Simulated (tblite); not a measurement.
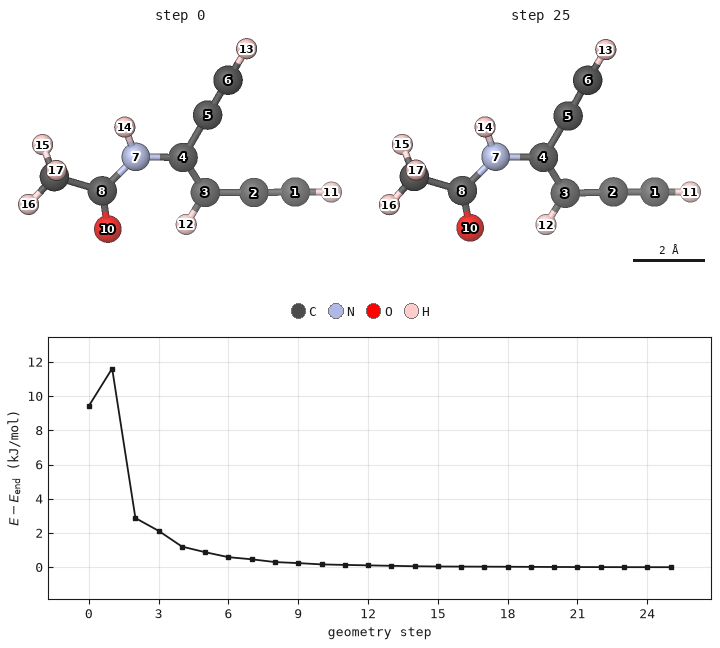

First and last geometry of a relaxation of C$_{8}$H$_{7}$NO, with the history of the run. The picture is a ball-and-stick view, seen from a free direction.

The calculation used GFN2-xTB geometry optimisation, gas phase in tblite 0.8.0. 

Q: What do the curves and the structures tell?

A: It converged. The energy falls by 9.43 kJ/mol in 25 geometry steps. The O atom moves most after the best rigid fit: 0.076 Å. By element the largest moves are O 0.076 Å, H 0.035 Å, C 0.032 Å, N 0.008 Å. Among the contacts that change: C–C 1.443 → 1.418 Å, C–H 1.073 → 1.049 Å, C–C 1.422 → 1.402 Å, C–C 1.329 → 1.349 Å. Bond angles that change, for instance: C–C–O 120.6° → 123.5°, C–C–C 125.1° → 122.2°, N–C–O 127.2° → 124.3°.

Run time: the GFN2-xTB geometry optimisation behind this (17 atoms in its input) took 1 s on one thread of Intel Xeon at 2.5 GHz, with a peak memory of 0.18 GiB. The host was shared with other jobs, which can slow a run.
